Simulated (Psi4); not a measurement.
# SiH2F2 (SiF2H2): r2SCAN/def2-TZVP

What is the vertical singlet–triplet gap of SiH2F2 (SiF2H2) at r2SCAN/def2-TZVP? 

Program for the calculation: Psi4 1.11.

2 further runs of the same task are left out: 2 set aside as unsound or not needed.

## Step 1: The molecule

SiH2F2: 5 atoms, total charge 0, spin state singlet. As SMILES, `[H][Si]([H])(F)F`. Geometry: relaxed at GFN2-xTB.

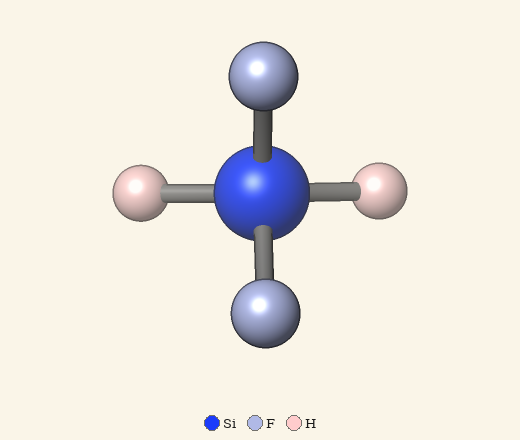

The structure, seen from a chosen angle (silicon blue, fluorine light blue, hydrogen pink).

## Step 2: Energy and gradient at r2SCAN/def2-TZVP

The input, job.dat:

```
memory 1600 mb

molecule system {
  0 1
  Si    -0.17264538     0.00105825    -0.12149049
  F      0.01746107    -0.03560244     2.88466693
  F      2.71368451     0.02008779    -0.98216626
  H     -1.28527833     2.37689752    -0.86084584
  H     -1.27318408    -2.36244111    -0.92014544
  units au
  symmetry c1
  no_reorient
  no_com
}

set {
  puream               true
  e_convergence        1e-09
  d_convergence        1e-08
  scf_type             pk
  dft_radial_points    99
  dft_spherical_points 590
}

e, wfn = gradient('r2scan/def2-TZVP', return_wfn=True)
oeprop(wfn, 'MULLIKEN_CHARGES', 'MAYER_INDICES', 'QUADRUPOLE', title='R2SCAN')
```

The run is started by

```bash
psi4 -i job.dat -o job.out -n 1
```

job.out:

```text
[...]
  Running in c1 symmetry.
[...]
  Nuclear repulsion =  119.076698482897328
[...]
  Multiplicity = 1
[...]
  Nalpha       = 17
  Nbeta        = 17
[...]
    Number of basis functions: 111
[...]
   @RKS iter   1:  -490.39835763671090   -3.54747e-01   5.34663e-03 ADIIS/DIIS
[...]
   @RKS iter  10:  -490.49698403054651   -1.71099e-11   6.52271e-09 DIIS
[...]
  @RKS Final Energy:  -490.49698403054651
   => Energetics <=
    Nuclear Repulsion Energy =            119.0766984828973278
    One-Electron Energy =                -918.5907491065863724
    Two-Electron Energy =                 351.6528346086683428
    DFT Exchange-Correlation Energy =     -42.6357680155257697
    Empirical Dispersion Energy =           0.0000000000000000
    VV10 Nonlocal Energy =                  0.0000000000000000
    Total Energy =                       -490.4969840305465141
[...]
  -Total Gradient:
     Atom            X                  Y                   Z
    ------   -----------------  -----------------  -----------------
       1       -0.027023124307     0.000327982154    -0.019088006685
       2        0.006555098792     0.000015267869     0.001278461704
       3        0.003411702887    -0.000041595371     0.005790633315
       4        0.008557468949    -0.007698061725     0.005917369441
       5        0.008396719539     0.007395543057     0.006031127707
[...]
 Multipole Moments:
 ------------------------------------------------------------------------------------
     Multipole            Electronic (a.u.)      Nuclear  (a.u.)        Total (a.u.)
 ------------------------------------------------------------------------------------
 L = 1.  Multiply by 2.5417464519 to convert [e a0] to [Debye]
 Dipole X            :        -20.2025792           19.6048125           -0.5977667
 Dipole Y            :          0.1137927           -0.1103599            0.0034328
 Dipole Z            :        -14.0589756           13.6406479           -0.4183277
 Magnitude           :                                                    0.7296128
 L = 2.  Multiply by 1.3450342976 to convert [e a0^2] to [Debye ang]
 Quadrupole XX       :        -88.3652094           69.9697246          -18.3954847
 Quadrupole XY       :         -0.4467760            0.4353021           -0.0114738
[...]
  Mulliken Charges: (a.u.)
   Center  Symbol    Alpha    Beta     Spin     Total
       1    SI     6.63975  6.63975  0.00000  0.72049
       2     F     4.65790  4.65790  0.00000 -0.31579
       3     F     4.65780  4.65780  0.00000 -0.31559
       4     H     0.52229  0.52229  0.00000 -0.04457
       5     H     0.52227  0.52227  0.00000 -0.04454
   Total alpha = 17.00000, Total beta = 17.00000, Total charge =  0.00000
  Mayer Bond Indices:
[...]
```

Run time: 25 s. Hardware: 1 thread of Intel Xeon 6975P-C (Granite Rapids), shared host; peak memory 0.65 GiB.

## Step 3: The triplet, same level

The input, run.py:

```python
import numpy as np
from ase.calculators.psi4 import Psi4
from ase import Atoms

atoms = Atoms(['Si', 'F', 'F', 'H', 'H'], positions=[
    [-0.091360, 0.000560, -0.064290],
    [0.009240, -0.018840, 1.526500],
    [1.436020, 0.010630, -0.519740],
    [-0.680140, 1.257800, -0.455540],
    [-0.673740, -1.250150, -0.486920],
])
calc = Psi4(atoms=atoms, method='r2scan', basis='def2-TZVP', memory='1600MB', num_threads=1, charge=0, multiplicity=3, label='f2h2si', reference='uks')
calc.psi4.set_options({'puream': True, 'e_convergence': 1e-09, 'd_convergence': 1e-08, 'scf_type': 'pk', 'dft_radial_points': 99, 'dft_spherical_points': 590, 'maxiter': 200})
atoms.calc = calc

forces = atoms.get_forces()
print(f'energy: {atoms.get_potential_energy():.6f} eV')
print('forces / eV A^-1')
print(np.round(forces, 5))
```

The run is started by

```bash
python run.py
```

f2h2si.dat:

```text
[...]
  Running in c1 symmetry.
[...]
  Nuclear repulsion =  119.076698466433129
[...]
  Multiplicity = 3
[...]
  Nalpha       = 18
  Nbeta        = 16
[...]
    Number of basis functions: 111
[...]
   @UKS iter   1:  -490.11952202322169   -7.59111e-02   5.06796e-03 ADIIS/DIIS
[...]
   @UKS iter  16:  -490.21405797578518   -8.98126e-12   5.04695e-09 DIIS
[...]
   @S^2 Observed:                2.005758526E+00
[...]
    Orbital Energies [Eh]
    ---------------------
    Alpha Occupied:
       1A    -65.906402     2A    -24.519546     3A    -24.519405
       4A     -5.279306     5A     -3.623594     6A     -3.621082
       7A     -3.619532     8A     -1.195287     9A     -1.176281
      10A     -0.587214    11A     -0.489731    12A     -0.482200
      13A     -0.480255    14A     -0.432714    15A     -0.424043
      16A     -0.404691    17A     -0.400585    18A     -0.073348
    Alpha Virtual:
      19A     -0.034479    20A      0.026005    21A      0.080113
      22A      0.113242    23A      0.125255    24A      0.169741
      25A      0.183824    26A      0.214386    27A      0.283683
[...]
  @UKS Final Energy:  -490.21405797578518
   => Energetics <=
    Nuclear Repulsion Energy =            119.0766984664331289
    One-Electron Energy =                -917.5752527599855739
    Two-Electron Energy =                 350.8002256530205614
    DFT Exchange-Correlation Energy =     -42.5157293352533543
    Empirical Dispersion Energy =           0.0000000000000000
    VV10 Nonlocal Energy =                  0.0000000000000000
    Total Energy =                       -490.2140579757851810
[...]
 Multipole Moments:
 ------------------------------------------------------------------------------------
     Multipole            Electronic (a.u.)      Nuclear  (a.u.)        Total (a.u.)
 ------------------------------------------------------------------------------------
 L = 1.  Multiply by 2.5417464519 to convert [e a0] to [Debye]
 Dipole X            :          2.3457724           -2.6380780           -0.2923056
 Dipole Y            :         -0.0138602            0.0149484            0.0010881
 Dipole Z            :          1.6374192           -1.8370770           -0.1996579
 Magnitude           :                                                    0.3539873
[...]
  -Total Gradient:
     Atom            X                  Y                   Z
    ------   -----------------  -----------------  -----------------
       1       -0.003027854102     0.000163156290    -0.001620109404
       2       -0.019019035907     0.000154524594    -0.015464499471
       3       -0.021347917127     0.000107069300    -0.012600503416
       4        0.021749964463    -0.023140741811     0.014557768138
       5        0.021526428760     0.022715192640     0.015051173984
[...]
```

On the terminal:

```text
energy: -13339.403966 eV
forces / eV A^-1
[[ 0.1557  -0.00839  0.08331]
 [ 0.978   -0.00795  0.79522]
 [ 1.09775 -0.00551  0.64794]
 [-1.11843  1.18994 -0.74859]
 [-1.10693 -1.16806 -0.77396]]
```

Run time: 48 s. Hardware: 1 thread of Intel Xeon 6975P-C (Granite Rapids), shared host; peak memory 0.66 GiB.

## Step 4: Results

At r2SCAN/def2-TZVP:

```
                                        quantity          value
                           singlet: total energy  -490.49698 Eh
                          singlet: dipole moment         1.85 D
                            singlet: HOMO energy       -8.96 eV
                            singlet: LUMO energy       -0.32 eV
                          singlet: HOMO–LUMO gap        8.64 eV
               singlet: largest force on an atom     1.701 eV/Å
                           triplet: total energy  -490.21406 Eh
                          triplet: dipole moment         0.90 D
     triplet: HOMO energy (highest over α and β)       -2.00 eV
                                   triplet: ⟨S²⟩          2.006
               triplet: largest force on an atom     1.796 eV/Å
vertical energy of the triplet above the singlet       7.699 eV
```

In words: At this shape the triplet lies 7.70 eV (178 kcal/mol) above the singlet. The largest force (singlet) is 1.70 eV/Å: the shape isn't a stationary point for this species at this level. Mulliken charges (singlet) run from -0.32 on F2 to +0.72 on Si1; they depend strongly on the basis.
